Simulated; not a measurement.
# States layer by layer in Mg/Cu(111)

The density of states of Mg/Cu(111), projected onto the atoms of each layer (PBE, 6 × 6 k-points in the plane). Symbols along the top name the layers, the dashed line is the Fermi level. The brightest or darkest 1 % of values share one colour.

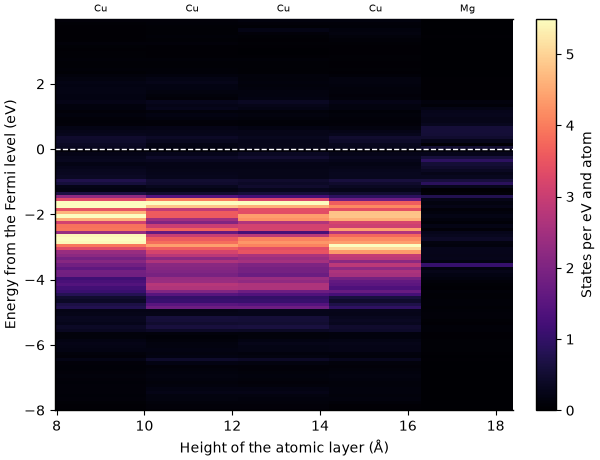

Within 1 eV of the Fermi level the Mg layer at 17.4 Å (one atom a cell, where full layers have four) has the most states, 0.41 per eV and atom, and the Cu layers at 11.1 and 13.2 Å the fewest, 0.25. There is one Mg atom to 22.6 Å² of surface. Mg sits on the upper face alone, in fcc hollows; whether it would rather sit elsewhere isn't told here. The lower face is bare.

Unless a measurement is named, the values are calculated.

Measured cost: 2.2 min on 4 threads of Arm Neoverse V2, shared host (relaxation of atoms and DOS, PBE, MgCu16, 17 atoms, k-mesh 6×6×1, cutoff 420 eV).
